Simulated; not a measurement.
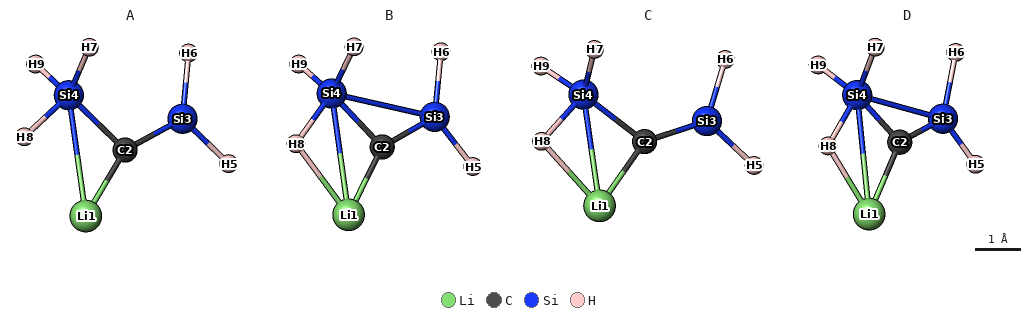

4 geometries from one relaxation of CH5LiSi2, in shuffled order. The picture is a ball-and-stick view, seen at a tilt.



The calculation used RKS PBE-D4/def2-SVP. (force threshold 0.03 eV/Å; at most 250 steps)

Put them in the order of the run, from the start to the converged end.

D, B, A, C. They are steps 0, 2, 4, 10, at +13.402 eV, +2.194 eV, +0.299 eV relative to the last. The largest move after the best rigid fit is that of H5, 0.96 Å. By element the largest moves are H 0.96 Å, Si 0.59 Å, Li 0.32 Å, C 0.10 Å. Some distances before and after: Si3–Si4 2.224 → 3.180 Å, C2–Si3 1.274 → 1.709 Å, C2–Si4 1.461 → 1.821 Å, Si3–H5 1.274 → 1.508 Å. Bonds break: Si3–Si4 (2.22 → 3.18 Å). Among the angles between lasting bonds that change: C2–Li1–H8 60.7° → 84.6°, Li1–H8–Si4 112.5° → 89.0°, Li1–C2–Si4 107.0° → 84.2°. The energy falls by 13.402 eV in 10 geometry steps. The largest force component goes from 32 to 0.027 eV/Å.

Time and hardware: the run behind this (9 atoms in its input) took 16 s (wall time) on 2 threads of Intel Xeon at 2.6 GHz. The command was `dft run in.yaml --threads 2 --pin off --events-out ev --progress --plain --max-ram 4352MiB`. The host was shared with other jobs. The program was a development build.
